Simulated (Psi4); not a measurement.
# CdH2O2 (Cd(OH)2) at revPBE/def2-SVP (core potential)

Aim: the vertical singlet–triplet gap of CdH2O2 (Cd(OH)2) at revPBE/def2-SVP (core potential), from 2 runs. 

Program for the calculation: Psi4 1.11.

**1. The molecule**

CdH2O2: 5 atoms, total charge 0, spin state singlet. As SMILES, `[OH][Cd][OH]`. The shape comes from GFN1-xTB, which is rough for such elements, and wasn't checked as a minimum.

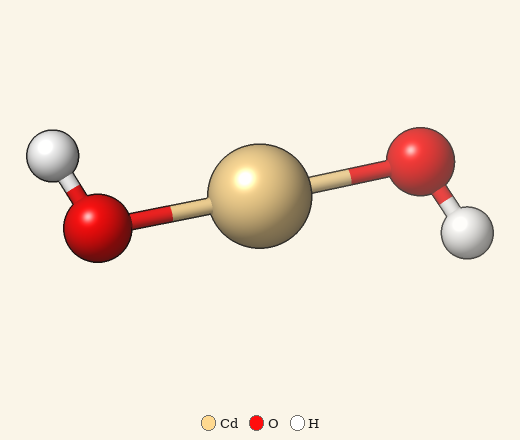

The structure, seen from a chosen angle (cadmium orange, oxygen red, hydrogen white).

**2. A single-point energy at revPBE/def2-SVP (core potential)**

The input, job.inp:

```
memory 1.6 GB

molecule {
  0 1
  Cd     0.014030    -0.008910     0.004050
  O      0.012050     0.026000     1.916220
  H     -0.384340     0.844150     2.224620
  O     -0.022050    -0.026980    -1.908260
  H      0.380310    -0.834250    -2.236630
  units angstrom
  symmetry c1
}

set {
  basis                def2-SVP
  puream               true
  e_convergence        1e-09
  d_convergence        1e-08
  scf_type             pk
  dft_radial_points    99
  dft_spherical_points 590
}

E, wfn = energy('revpbe', return_wfn=True)
oeprop(wfn, 'QUADRUPOLE', 'DIPOLE', 'MULLIKEN_CHARGES', title='REVPBE')
```

Started as:

```
$ psi4 -i job.inp -o job.out -n 1
```

job.out (excerpt; [...] marks lines left out):

```text
[...]
    !!!  WARNING: ECP capability is in beta. Please check occupations closely.  !!!
[...]
  Running in c1 symmetry.
[...]
  Nuclear repulsion =  117.082884707559430
[...]
  Multiplicity = 1
[...]
  Nalpha       = 19
  Nbeta        = 19
[...]
    Number of basis functions: 69
[...]
   @RKS iter   1:  -318.70697673153592   -5.35928e-01   1.66416e-02 ADIIS/DIIS
[...]
   @RKS iter  12:  -319.25032494318640   -3.18323e-12   5.25792e-09 DIIS
[...]
    Orbital Energies [Eh]
    ---------------------
    Doubly Occupied:
       1A    -18.743655     2A    -18.743374     3A     -4.002841
       4A     -2.547187     5A     -2.544766     6A     -2.544148
       7A     -0.857200     8A     -0.842718     9A     -0.508386
      10A     -0.472815    11A     -0.470313    12A     -0.464872
      13A     -0.464796    14A     -0.387562    15A     -0.348560
      16A     -0.264803    17A     -0.256954    18A     -0.238962
      19A     -0.210556
[...]
  @RKS Final Energy:  -319.25032494318640
   => Energetics <=
    Nuclear Repulsion Energy =            117.0828847075594297
    One-Electron Energy =                -739.0954713620483290
    Two-Electron Energy =                 336.1639229562384230
    DFT Exchange-Correlation Energy =     -33.4016612449358874
    Empirical Dispersion Energy =           0.0000000000000000
    VV10 Nonlocal Energy =                  0.0000000000000000
    Total Energy =                       -319.2503249431863992
[...]
 Multipole Moments:
 ------------------------------------------------------------------------------------
     Multipole            Electronic (a.u.)      Nuclear  (a.u.)        Total (a.u.)
 ------------------------------------------------------------------------------------
 L = 1.  Multiply by 2.5417464519 to convert [e a0] to [Debye]
 Dipole X            :          0.3472091           -0.3247681            0.0224410
 Dipole Y            :         -0.1677654            0.1626325           -0.0051329
 Dipole Z            :          0.0155498           -0.0291919           -0.0136421
 Magnitude           :                                                    0.0267592
 L = 2.  Multiply by 1.3450342976 to convert [e a0^2] to [Debye ang]
 Quadrupole XX       :        -24.0965428            1.0752527          -23.0212901
 Quadrupole XY       :          1.0313752           -2.2727213           -1.2413460
[...]
  Mulliken Charges: (a.u.)
   Center  Symbol    Alpha    Beta     Spin     Total
       1    CD     9.73550  9.73550  0.00000  0.52899
       2     O     4.21436  4.21436  0.00000 -0.42872
       3     H     0.41808  0.41808  0.00000  0.16385
       4     O     4.21398  4.21398  0.00000 -0.42797
       5     H     0.41808  0.41808  0.00000  0.16385
   Total alpha = 19.00000, Total beta = 19.00000, Total charge = -0.00000
    Psi4 run time: 0:00:09.84
```

Wall time 11 s (1 thread of Intel Xeon Platinum 8259CL at 2.50GHz (Skylake/Cascade Lake), shared host); peak memory 0.7 GiB.

**3. The triplet, same level**

The input, input.inp:

```
memory 1600 mb

molecule mol {
  0 3
  Cd     0.014030    -0.008910     0.004050
  O      0.012050     0.026000     1.916220
  H     -0.384340     0.844150     2.224620
  O     -0.022050    -0.026980    -1.908260
  H      0.380310    -0.834250    -2.236630
  symmetry c1
  no_reorient
  no_com
}

set reference uks
set puream true
set e_convergence 1e-09
set d_convergence 1e-08
set scf_type pk
set dft_radial_points 99
set dft_spherical_points 590
set maxiter 200

e_tot, wfn = energy('revpbe/def2-SVP', return_wfn=True)
oeprop(wfn, 'WIBERG_LOWDIN_INDICES', 'LOWDIN_CHARGES', 'DIPOLE', title='REVPBE')
```

Started as:

```
$ psi4 -n 1 input.inp input.out
```

input.out (excerpt; [...] marks lines left out):

```text
[...]
    !!!  WARNING: ECP capability is in beta. Please check occupations closely.  !!!
[...]
  Running in c1 symmetry.
[...]
  Nuclear repulsion =  117.082884707559430
[...]
  Multiplicity = 3
[...]
  Nalpha       = 20
  Nbeta        = 18
[...]
    Number of basis functions: 69
[...]
   @UKS iter   1:  -318.53662146977859   -3.75828e-01   1.60598e-02 DIIS/ADIIS
[...]
   @UKS iter  17:  -319.10043281851767   -1.70530e-13   4.80664e-09 DIIS
[...]
   @S^2 Observed:                2.004621898E+00
[...]
    Orbital Energies [Eh]
    ---------------------
    Alpha Occupied:
       1A    -18.809075     2A    -18.809050     3A     -4.001602
       4A     -2.545651     5A     -2.545637     6A     -2.541543
       7A     -0.922364     8A     -0.910737     9A     -0.530547
      10A     -0.480566    11A     -0.477332    12A     -0.462487
      13A     -0.462472    14A     -0.439188    15A     -0.380682
      16A     -0.325705    17A     -0.313005    18A     -0.305430
      19A     -0.298458    20A     -0.089312
    Alpha Virtual:
      21A     -0.039571    22A     -0.028878    23A      0.016625
      24A      0.067872    25A      0.125582    26A      0.141933
[...]
  @UKS Final Energy:  -319.10043281851767
   => Energetics <=
    Nuclear Repulsion Energy =            117.0828847075594297
    One-Electron Energy =                -738.0534005413283012
    Two-Electron Energy =                 335.1893860778703811
    DFT Exchange-Correlation Energy =     -33.3193030626191344
    Empirical Dispersion Energy =           0.0000000000000000
    VV10 Nonlocal Energy =                  0.0000000000000000
    Total Energy =                       -319.1004328185176746
[...]
 Multipole Moments:
 ------------------------------------------------------------------------------------
     Multipole            Electronic (a.u.)      Nuclear  (a.u.)        Total (a.u.)
 ------------------------------------------------------------------------------------
 L = 1.  Multiply by 2.5417464519 to convert [e a0] to [Debye]
 Dipole X            :         -0.4050415            0.3714635           -0.0335780
 Dipole Y            :          0.3580232           -0.3328564            0.0251668
 Dipole Z            :         -0.2604421            0.2507100           -0.0097322
 Magnitude           :                                                    0.0430763
[...]
```

It took 22 s on 1 thread of Intel Xeon Platinum 8259CL at 2.50GHz (Skylake/Cascade Lake), shared host; peak memory 0.71 GiB.

**4. Results**

Level: revPBE/def2-SVP (core potential).

| quantity | value |
| --- | --- |
| singlet: total energy | -319.25032 Eh |
| singlet: dipole moment | 0.07 D |
| singlet: HOMO energy | -5.73 eV |
| singlet: LUMO energy | -1.70 eV |
| singlet: HOMO–LUMO gap | 4.03 eV |
| triplet: total energy | -319.10043 Eh |
| triplet: dipole moment | 0.11 D |
| triplet: HOMO energy (highest over α and β) | -2.43 eV |
| triplet: ⟨S²⟩ | 2.005 |
| vertical energy of the triplet above the singlet | 4.079 eV |

What this shows: At this shape the triplet lies 4.08 eV (394 kJ/mol) above the singlet.
